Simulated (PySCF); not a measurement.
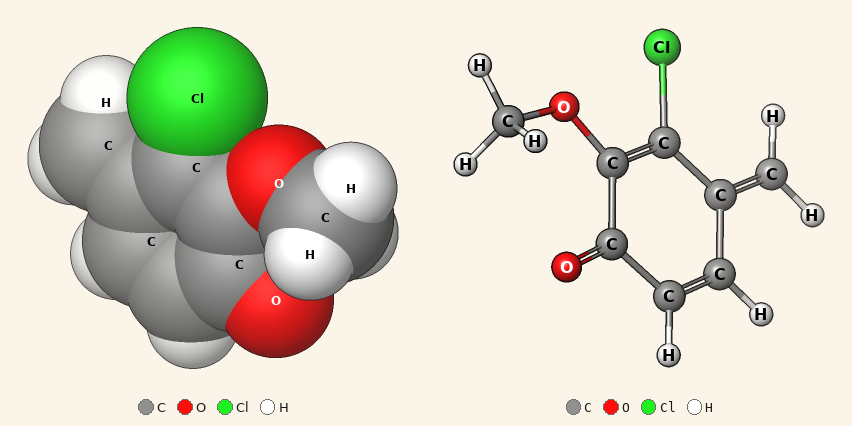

Both panels show the same species.

Computed geometry: GFN2-xTB optimisation. No frequency run is at hand to confirm it as a minimum.

Question: Which formula does it have?

Answer: C₈H₇ClO₂, 18 atoms: 8 carbon, 7 hydrogen, 1 chlorine and 2 oxygen.

Question: How many bonds of each kind are drawn?

Answer: 7 C–C, 7 C–H, 3 C–O, 1 C–Cl.

Question: What is its SMILES?

Answer: C=C1C=CC(=O)C(OC)=C1Cl

Question: Does it have rings?

Answer: Independent rings (smallest set): 1 of 6 members.

Question: Name functional groups in it.

Answer: Among them: ether, ketone, alkene, C–Cl bond.

The parts below concern this one geometry. Atoms keep their numbers from picture to picture.

## Shape

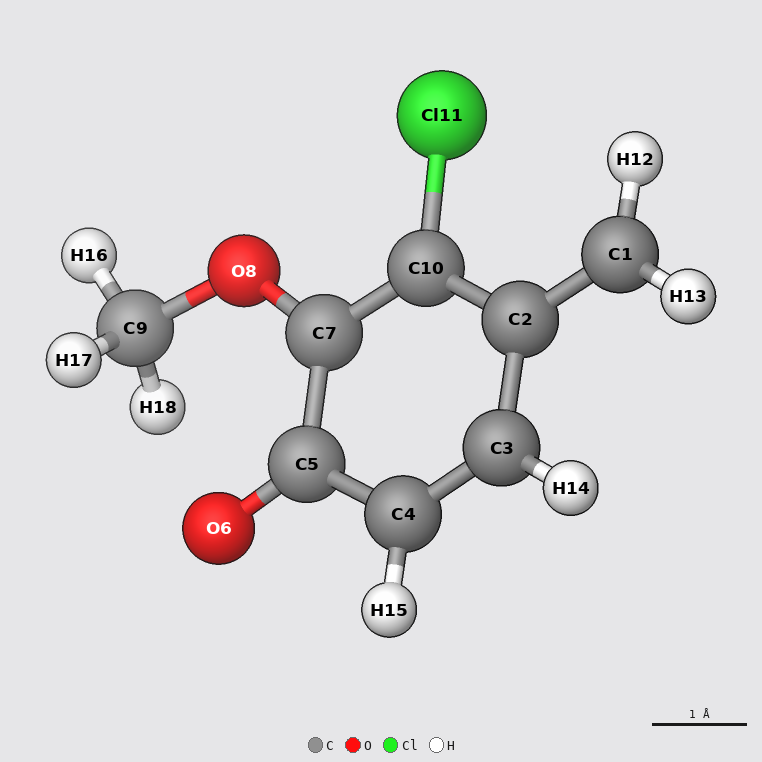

Atoms carry their numbers in the input. No frequency run is at hand to confirm it as a minimum.

Give these bond angles: C1–C2–C10, C2–C1–H12, C2–C3–C4, C2–C10–C7, C2–C10–Cl11, C3–C4–C5, C4–C3–H14, C4–C5–O6, C5–C4–H15, O8–C7–C10, O8–C9–H16, O8–C9–H18.

| angle | degrees |
| --- | --- |
| C1–C2–C10 | 123.4 |
| C2–C1–H12 | 121.6 |
| C2–C3–C4 | 121.9 |
| C2–C10–C7 | 123.9 |
| C2–C10–Cl11 | 118.4 |
| C3–C4–C5 | 123.2 |
| C4–C3–H14 | 121.0 |
| C4–C5–O6 | 121.1 |
| C5–C4–H15 | 114.9 |
| O8–C7–C10 | 116.6 |
| O8–C9–H16 | 104.7 |
| O8–C9–H18 | 111.7 |

## Dipole moment

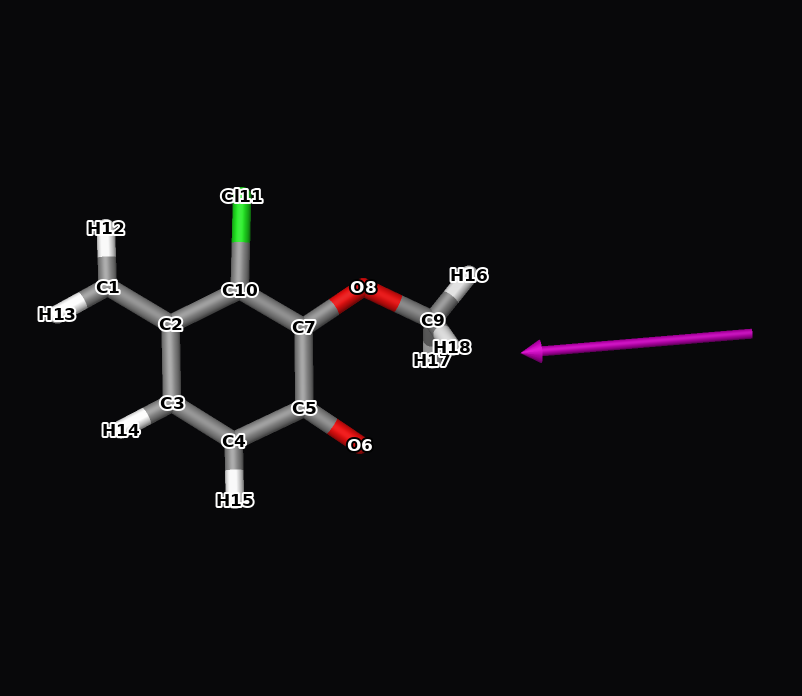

The arrow beside the molecule shows the direction of the dipole moment, from the negative to the positive end (its length means nothing). No frequency run is at hand to confirm it as a minimum. Level of theory: PBE0/pcSseg-1, gas phase (PySCF 2.14.0).

Question: Estimate the dipole moment.

Answer: 2.26 D; it points from the side of H16 to the side of H13 (the outermost atoms at the two ends).

## Charges

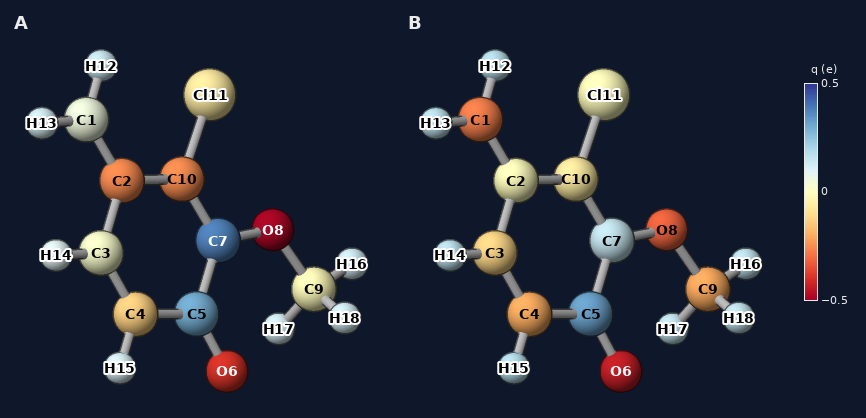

Atomic charges of one calculation by 2 schemes, on one colour scale. No frequency run is at hand to confirm it as a minimum. Level of theory: PBE0/pcSseg-1 (PySCF 2.14.0).

Question: The schemes are IAO, Mulliken. Which panel shows which?

Answer: A Mulliken, B IAO.

List the charges (e), one line for each set of equivalent atoms. Atoms whose distances differ by more than 0.02 Å in this geometry are listed apart.

| atom | Mulliken | IAO |
| --- | --- | --- |
| C1 | 0.05 | −0.27 |
| C2 | −0.25 | 0.00 |
| C3 | 0.02 | −0.11 |
| C4 | −0.13 | −0.20 |
| C5 | 0.30 | 0.32 |
| O6 | −0.39 | −0.43 |
| C7 | 0.37 | 0.15 |
| O8 | −0.48 | −0.31 |
| C9 | −0.01 | −0.20 |
| C10 | −0.25 | −0.06 |
| Cl11 | −0.06 | −0.01 |
| H12 | 0.14 | 0.17 |
| H13 | 0.12 | 0.16 |
| H14 | 0.09 | 0.16 |
| H15 | 0.11 | 0.17 |
| H16 | 0.13 | 0.16 |
| H17 | 0.12 | 0.15 |
| H18 | 0.12 | 0.15 |

## Ring current

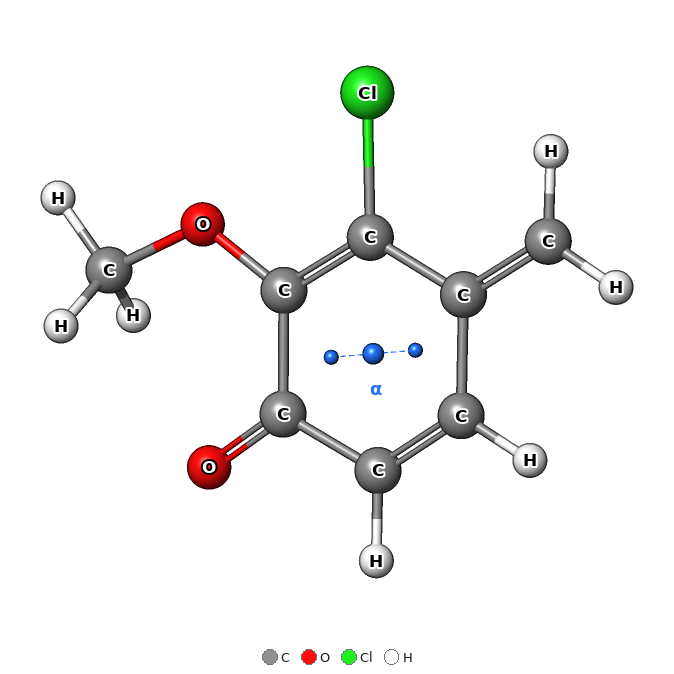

The small points mark where nucleus-independent chemical shifts (NICS) were computed: at the centre of each lettered ring and 1 Å above and below it. No frequency run is at hand to confirm it as a minimum. Properties computed with GIAO PBE0/pcSseg-1 NMR shielding, non-relativistic, gas phase (PySCF 2.14.0).

Give NICS(0), NICS(1) and the out-of-plane component NICS(1)zz for each ring (means of the two sides).

```
ring  members  NICS(0)  NICS(1)  NICS(1)zz
   α       C6      1.3     −2.9       −1.3
```

Values in ppm.

Question: What do the values say about the ring currents?

Answer: Ring α: weak, as in a non-aromatic ring. NICS is one index among several.

## NMR shielding

The questions are on isotropic NMR shieldings of the H atoms. No frequency run is at hand to confirm it as a minimum. Properties computed with GIAO PBE0/pcSseg-1 NMR shielding, non-relativistic, gas phase (PySCF 2.14.0).

List the isotropic NMR shieldings of the H atoms.

| atom | σ (ppm) |
| --- | --- |
| H12 | 25.02 |
| H13 | 25.60 |
| H14 | 24.54 |
| H15 | 25.32 |
| H16 | 27.62 |
| H17 | 26.92 |
| H18 | 26.98 |

Mulliken values depend strongly on the basis set and can even reverse the polarity of a bond.

Time and hardware: the PBE0/pcSseg-1 NMR shielding run behind this (18 atoms in its input) took 50 s of wall time on one thread (processor not recorded).
